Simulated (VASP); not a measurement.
# H-terminated Si(111): relaxation, ionisation energy and affinity

Aim: ionisation energy and electron affinity of H-terminated Si(111), from a slab and a bulk run lined up through core potentials.

Program: VASP 6.6.1. Level of theory: PBE; plane waves and PAW (Si), in the first sound run; inputs show where later runs differ. Results are calculated unless marked as measured.

## 1. The structure

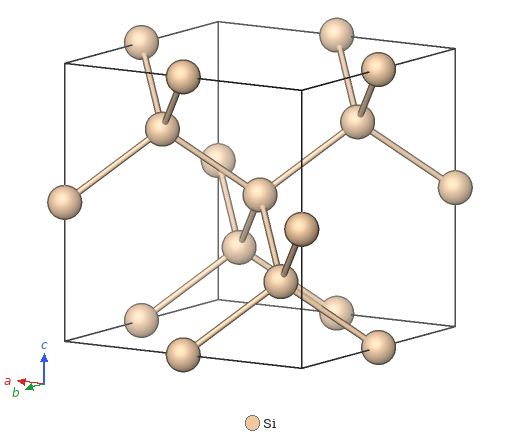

Start, viewed from a free direction; silicon light orange. This picture shows the conventional cell, with its axes. Some periodic images of atoms are drawn too.

## 2. Relaxing the bulk crystal

The later steps need the crystal at this functional's own lattice; a raised cutoff keeps the stress reliable while the cell changes.

The input, INCAR:

```
SYSTEM = Si
PREC = Accurate
ENCUT = 350
EDIFF = 1E-06
NELM = 120
ISMEAR = 0
SIGMA = 0.03
LREAL = .FALSE.
ALGO = Normal
GGA = PE
NBANDS = 10
LORBIT = 11
LWAVE = .FALSE.
LCHARG = .FALSE.
KPAR = 4
IBRION = 2
NSW = 40
ISIF = 3
EDIFFG = -0.02
POTIM = 0.4
```

The input, POSCAR:

```
Si
1.0
    0.0000000000      2.7150000000      2.7150000000
    2.7150000000      0.0000000000      2.7150000000
    2.7150000000      2.7150000000      0.0000000000
Si
2
Direct
    0.0000000000      0.0000000000      0.0000000000
    0.2500000000      0.2500000000      0.2500000000
```

The input, KPOINTS:

```
Automatic mesh
0
Gamma
6 6 6
0 0 0
```

The projector-augmented-wave data sets are Si (PBE family, release 64).

On the command line:

```
mpirun -np 4 vasp_std
```

Output:

```text
[banner, memory and clock lines left out]
running    4 mpi-ranks, on    1 nodes
 distrk:  each k-point on    1 cores,    4 groups
 distr:  one band on    1 cores,    1 groups

 POSCAR found type information on POSCAR Si
 POSCAR found :  1 types and       2 ions
 LDA part: xc-table for (Slater+PW92), standard interpolation
 POSCAR, INCAR and KPOINTS ok, starting setup
 FFT: planning ... GRIDC
 FFT: planning ... GRID_SOFT
 FFT: planning ... GRID
 WAVECAR not read
 entering main loop
       N       E                     dE             d eps       ncg     rms          rms(c)
DAV:   1     0.281294335437E+01    0.28129E+01   -0.25663E+03   320   0.441E+02
DAV:   2    -0.105494209677E+02   -0.13362E+02   -0.12214E+02   444   0.698E+01
DAV:   3    -0.109990186863E+02   -0.44960E+00   -0.44837E+00   404   0.112E+01
DAV:   4    -0.110029602080E+02   -0.39415E-02   -0.39409E-02   412   0.123E+00
DAV:   5    -0.110029775018E+02   -0.17294E-04   -0.17293E-04   402   0.748E-02    0.492E+00
DAV:   6    -0.108753570669E+02    0.12762E+00   -0.76370E-02   354   0.121E+00    0.301E+00
DAV:   7    -0.108171942994E+02    0.58163E-01   -0.14569E-01   364   0.180E+00    0.188E-01
DAV:   8    -0.108184341657E+02   -0.12399E-02   -0.50163E-03   352   0.415E-01    0.824E-02
DAV:   9    -0.108186445653E+02   -0.21040E-03   -0.20580E-04   408   0.916E-02    0.587E-02
DAV:  10    -0.108186679977E+02   -0.23432E-04   -0.20581E-05   366   0.277E-02    0.464E-03
DAV:  11    -0.108186688095E+02   -0.81180E-06   -0.19429E-06   380   0.778E-03
   1 F= -.10818669E+02 E0= -.10818669E+02  d E =-.108187E+02
 curvature:   0.00 expect dE= 0.000E+00 dE for cont linesearch  0.000E+00
 trial: gam= 0.00000 g(F)=  0.129E-47 g(S)=  0.146E-01 ort = 0.000E+00 (trialstep = 0.100E+01)
 search vector abs. value=  0.146E-01
 bond charge predicted
       N       E                     dE             d eps       ncg     rms          rms(c)
DAV:   1    -0.108278676104E+02   -0.91996E-02   -0.17069E-01   338   0.190E+00    0.387E-01
DAV:   2    -0.108249025550E+02    0.29651E-02   -0.29463E-03   340   0.301E-01    0.243E-01
DAV:   3    -0.108233070420E+02    0.15955E-02   -0.30208E-03   340   0.233E-01    0.768E-02
DAV:   4    -0.108233086139E+02   -0.15719E-05   -0.50335E-05   362   0.485E-02    0.668E-02
DAV:   5    -0.108233009311E+02    0.76828E-05   -0.92248E-06   346   0.176E-02    0.158E-02
DAV:   6    -0.108233011079E+02   -0.17679E-06   -0.13458E-07   188   0.268E-03
   2 F= -.10823301E+02 E0= -.10823301E+02  d E =-.463230E-02
 trial-energy change:   -0.004632  1 .order   -0.004820   -0.014626    0.004986
 step:   0.7346(harm=  0.7458)  dis= 0.00000  next Energy=   -10.823966 (dE=-0.530E-02)
 bond charge predicted
       N       E                     dE             d eps       ncg     rms          rms(c)
DAV:   1    -0.108242744298E+02   -0.97350E-03   -0.12195E-02   336   0.511E-01    0.104E-01
DAV:   2    -0.108240678051E+02    0.20662E-03   -0.21042E-04   340   0.802E-02    0.647E-02
DAV:   3    -0.108239607834E+02    0.10702E-03   -0.21395E-04   334   0.621E-02    0.211E-02
DAV:   4    -0.108239614904E+02   -0.70701E-06   -0.35575E-06   338   0.130E-02
   3 F= -.10823961E+02 E0= -.10823961E+02  d E =-.529268E-02
 curvature:  -0.37 expect dE=-0.569E-07 dE for cont linesearch -0.569E-07
 trial: gam=-0.00322 g(F)=  0.223E-46 g(S)=  0.153E-06 ort = 0.473E-04 (trialstep = 0.947E+00)
 search vector abs. value=  0.102E-09
 reached required accuracy - stopping structural energy minimisation
```

Elapsed: 3 s, on 4 MPI ranks of AMD EPYC 7R43, shared host; peak memory 0.39 GiB; 9.6 s of CPU time.

The logs omit lines about the potential files and the build; timing stands in the text.

OUTCAR, selected parts (step 2):

```text
ion  position               nearest neighbor table
   1  0.000  0.000  0.000-   2 2.35   2 2.35   2 2.35   2 2.35
   2  0.250  0.250  0.250-   1 2.35   1 2.35   1 2.35   1 2.35

  LATTYP: Found a face centered cubic cell.
 ALAT       =     5.4300000000

 Subroutine GETGRP returns: Found 48 space group operations
 (whereof 24 operations were pure point group operations)

The static configuration has the point symmetry T_d .
 The point group associated with its full space group is O_h .

 Found     16 irreducible k-points:

   k-points           NKPTS =     16   k-points in BZ     NKDIM =     16   number of bands    NBANDS=     10

   dimension x,y,z NGX =    24 NGY =   24 NGZ =   24
   dimension x,y,z NGXF=    48 NGYF=   48 NGZF=   48

   ENCUT  =  350.0 eV  25.72 Ry    5.07 a.u.   5.86  5.86  5.86*2*pi/ulx,y,z

   NELECT =       8.0000    total number of electrons

 k-points in reciprocal lattice and weights: Automatic mesh
   0.00000000  0.00000000  0.00000000       0.005
   0.16666667  0.00000000  0.00000000       0.037
   0.33333333  0.00000000  0.00000000       0.037
   0.50000000  0.00000000  0.00000000       0.019
   0.16666667  0.16666667  0.00000000       0.028
   0.33333333  0.16666667  0.00000000       0.111
   0.50000000  0.16666667  0.00000000       0.111
  -0.33333333  0.16666667  0.00000000       0.111
  -0.16666667  0.16666667  0.00000000       0.056
[...]
-0.33333333  0.33333333  0.16666667       0.111
  -0.33333333  0.50000000  0.16666667       0.056

 average (electrostatic) potential at core
       1 -83.4692       2 -83.4692

 E-fermi :   5.8092

 k-point     1 :       0.0000    0.0000    0.0000
  band No.  band energies     occupation
      1      -6.1921      2.00000
      2       5.6251      2.00000
      3       5.6251      2.00000
      4       5.6251      2.00000
      5       8.1791      0.00000
      6       8.1791      0.00000
      7       8.1791      0.00000
      8       8.7589      0.00000
      9      13.3339      0.00000
    ...

 k-point     2 :       0.1667    0.0000    0.0000
  band No.  band energies     occupation
      1      -5.8374      2.00000
      2       3.2608      2.00000
      3       5.1838      2.00000
      4       5.1838      2.00000
      5       7.9099      0.00000
      6       8.8159      0.00000
      7       8.8159      0.00000
      8      10.9040      0.00000
      9      12.7126      0.00000
    ...

 k-point     3 :       0.3333    0.0000    0.0000
  band No.  band energies     occupation
      1      -4.8418      2.00000
      2       0.3535      2.00000
      3       4.6414      2.00000
      4       4.6414      2.00000
      5       7.3169      0.00000
      6       9.1270      0.00000
      7       9.1270      0.00000
      8      13.4083      0.00000
      9      13.5812      0.00000
    ...

  Total        0.0016253      0.0016253      0.0016253      0.0000000      0.0000000      0.0000000
  in kB        0.0636891      0.0636891      0.0636891      0.0000000      0.0000000      0.0000000
  external PRESSURE =       0.0636891 kB  Pullay stress =       0.0000000 kB

  energy-cutoff  :      350.00
  volume of cell :       40.89
      direct lattice vectors                 reciprocal lattice vectors
    -0.000000000  2.734344327  2.734344327    -0.182859194  0.182859194  0.182859194
     2.734344327  0.000000000  2.734344327     0.182859194 -0.182859194  0.182859194
     2.734344327  2.734344327  0.000000000     0.182859194  0.182859194 -0.182859194

 POSITION                                       TOTAL-FORCE (eV/Angst)
 -----------------------------------------------------------------------------------
      0.00000      0.00000      0.00000        -0.000000     -0.000000     -0.000000
      1.36717      1.36717      1.36717         0.000000      0.000000      0.000000
 -----------------------------------------------------------------------------------
    total drift:                               -0.000000      0.000000      0.000000

  FREE ENERGIE OF THE ION-ELECTRON SYSTEM (eV)
  ---------------------------------------------------
  free  energy   TOTEN  =       -10.8239614904 eV

  energy  without entropy=      -10.8239614904  energy(sigma->0) =      -10.82396149

 reached required accuracy - stopping structural energy minimisation

 total charge
# of ion       s       p       d       tot
------------------------------------------
    1        0.748   0.933   0.000   1.681
    2        0.748   0.933   0.000   1.681
--------------------------------------------------
tot          1.497   1.865   0.000   3.362

[... 3 further parts left out ...]
```

The run keeps the 48 symmetry operations of its start, so it cannot find a distortion of lower symmetry.

Relaxation path:

```tsv
step	energy less that of the first step (eV)	largest force (eV/Å)	pressure (GPa)	volume (Å³)
1	0.0000	0.0000	2.01	40.03
2	-0.0046	0.0000	-0.67	41.20
3	-0.0053	0.0000	0.01	40.89
```

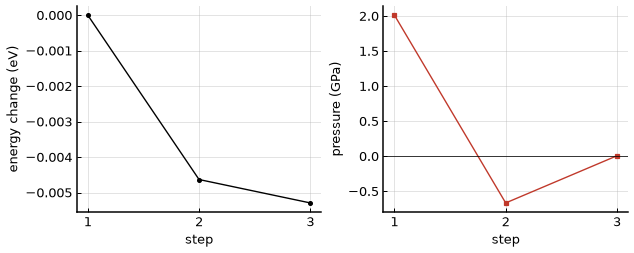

Energy and pressure along the relaxation.

```tsv
conventional cell, symmetrised	before	after	change
a (Å)	5.430	5.469	+0.7 %
b (Å)	5.430	5.469	+0.7 %
c (Å)	5.430	5.469	+0.7 %
volume (Å³/atom)	20.01	20.44	+2.2 %
```

The relaxed structure:

```xyz
2
Lattice="0.0000 2.7343 2.7343 2.7343 0.0000 2.7343 2.7343 2.7343 0.0000" Properties=species:S:1:pos:R:3 pbc="T T T"
Si    0.0000    0.0000    0.0000
Si    1.3672    1.3672    1.3672
```

This step gave:

```yaml
electronic_cycles: 21
electrons: 8
free_energy_toten: -10.82 eV
fermi_energy: 5.809 eV
```

The run ended after 3 ionic steps, 0.005 eV below its first step, once forces and stress met EDIFFG = -0.02.

## 3. Band edges of the bulk

A static bulk run at the slab's cutoff gives the band edges and the core potentials that tie them to the slab.

The input, INCAR:

```
SYSTEM = Si
PREC = Normal
ENCUT = 320
EDIFF = 1E-06
NELM = 120
ISMEAR = 0
SIGMA = 0.03
LREAL = .FALSE.
ALGO = Normal
GGA = PE
NBANDS = 10
LORBIT = 11
LWAVE = .FALSE.
LCHARG = .FALSE.
KPAR = 4
```

The input, POSCAR:

```
Si
1.0
    0.0000000000      2.7343443266      2.7343443266
    2.7343443266      0.0000000000      2.7343443266
    2.7343443266      2.7343443266      0.0000000000
Si
2
Direct
    0.0000000000      0.0000000000      0.0000000000
    0.2500000000      0.2500000000      0.2500000000
```

The input, KPOINTS:

```
Automatic mesh
0
Gamma
14 14 14
0 0 0
```

On the command line:

```
mpirun -np 4 vasp_std
```

Output:

```text
[... set-up lines as in an earlier step ...]
 entering main loop
       N       E                     dE             d eps       ncg     rms          rms(c)
DAV:   1     0.204082740002E+01    0.20408E+01   -0.24607E+03  2088   0.419E+02
DAV:   2    -0.106834070921E+02   -0.12724E+02   -0.12328E+02  2944   0.687E+01
DAV:   3    -0.110114748161E+02   -0.32807E+00   -0.32755E+00  2566   0.100E+01
DAV:   4    -0.110137772864E+02   -0.23025E-02   -0.23023E-02  2606   0.108E+00
DAV:   5    -0.110137959580E+02   -0.18672E-04   -0.18671E-04  2598   0.817E-02    0.482E+00
DAV:   6    -0.108980870169E+02    0.11571E+00   -0.68568E-02  2314   0.114E+00    0.294E+00
DAV:   7    -0.108445061982E+02    0.53581E-01   -0.13287E-01  2368   0.171E+00    0.171E-01
DAV:   8    -0.108456865830E+02   -0.11804E-02   -0.48134E-03  2318   0.402E-01    0.798E-02
DAV:   9    -0.108458899261E+02   -0.20334E-03   -0.19814E-04  2656   0.889E-02    0.566E-02
DAV:  10    -0.108459132954E+02   -0.23369E-04   -0.21545E-05  2374   0.281E-02    0.490E-03
DAV:  11    -0.108459139173E+02   -0.62191E-06   -0.15919E-06  2580   0.710E-03
   1 F= -.10845914E+02 E0= -.10845914E+02  d E =-.965928E-13
```

Wall time 3 s (4 MPI ranks); peak memory 0.4 GiB; 9.8 s of CPU time.

Parts of OUTCAR (step 3):

```text
  LATTYP: Found a face centered cubic cell.
 ALAT       =     5.4686886532

 Found    104 irreducible k-points:

   k-points           NKPTS =    104   k-points in BZ     NKDIM =    104   number of bands    NBANDS=     10

   dimension x,y,z NGX =    18 NGY =   18 NGZ =   18
   dimension x,y,z NGXF=    36 NGYF=   36 NGZF=   36

   ENCUT  =  320.0 eV  23.52 Ry    4.85 a.u.   5.64  5.64  5.64*2*pi/ulx,y,z

   NELECT =       8.0000    total number of electrons

 E-fermi :   5.7481

 k-point     1 :       0.0000    0.0000    0.0000
  band No.  band energies     occupation
      1      -6.1990      2.00000
      2       5.6171      2.00000
      3       5.6171      2.00000
      4       5.6171      2.00000
      5       8.1761      0.00000
      6       8.1761      0.00000
      7       8.1761      0.00000
      8       8.7497      0.00000
      9      13.3425      0.00000
    ...

 k-point     2 :       0.0714    0.0000    0.0000
  band No.  band energies     occupation
      1      -6.1333      2.00000
      2       4.9510      2.00000
      3       5.5113      2.00000
      4       5.5113      2.00000
      5       8.2048      0.00000
      6       8.3318      0.00000
      7       8.3319      0.00000
      8       9.2769      0.00000
      9      13.1370      0.00000
    ...

  Total       -0.0203462     -0.0203462     -0.0203462      0.0000000     -0.0000000      0.0000000
  in kB       -0.7972664     -0.7972664     -0.7972664      0.0000000     -0.0000000      0.0000000
  external PRESSURE =      -0.7972664 kB  Pullay stress =       0.0000000 kB

  energy-cutoff  :      320.00
  volume of cell :       40.89
      direct lattice vectors                 reciprocal lattice vectors
     0.000000000  2.734344327  2.734344327    -0.182859194  0.182859194  0.182859194
     2.734344327  0.000000000  2.734344327     0.182859194 -0.182859194  0.182859194
     2.734344327  2.734344327  0.000000000     0.182859194  0.182859194 -0.182859194

 POSITION                                       TOTAL-FORCE (eV/Angst)
 -----------------------------------------------------------------------------------
      0.00000      0.00000      0.00000        -0.000000     -0.000000     -0.000000
      1.36717      1.36717      1.36717         0.000000      0.000000      0.000000
 -----------------------------------------------------------------------------------
    total drift:                               -0.000000     -0.000000     -0.000000

  FREE ENERGIE OF THE ION-ELECTRON SYSTEM (eV)
  ---------------------------------------------------
  free  energy   TOTEN  =       -10.8459139173 eV

  energy  without entropy=      -10.8459139173  energy(sigma->0) =      -10.84591392

 total charge
# of ion       s       p       d       tot
------------------------------------------
    1        0.751   0.930   0.000   1.682
    2        0.751   0.930   0.000   1.682
--------------------------------------------------
tot          1.503   1.861   0.000   3.364

[... 2 parts as in an earlier step ...]

[... 7 further parts left out ...]
```

The gap is read on the k-mesh alone, so it is an upper bound where the band edges lie off the mesh.

This step gave:

| Property | Result |
| --- | --- |
| electronic cycles | 11 |
| free energy (TOTEN) | -10.85 eV |
| Fermi energy | 5.748 eV |
| metallic | no |
| gap on the k-mesh | 0.6138 eV |
| least direct gap on the k-mesh | 2.559 eV |

[end of part 1 of 3]

[Lines on the potential files, build, host, timing and source positions are cut from VASP's logs without a mark.]

[Logs are printed without paths, hosts, clocks, repeated set-up lines and the standing remarks that a program may print on its own settings, such as how far it seeks lower states.]

[Hosts, paths, dates, database ids (printed as entryN), source tags and the programs' standing remarks are cut or masked in the printed files.]

[Runs that stopped without an error message from VASP are left out.]

[In band tables of VASP the shares of atoms and orbitals are scaled to a sum of 1 inside the atoms' spheres.]
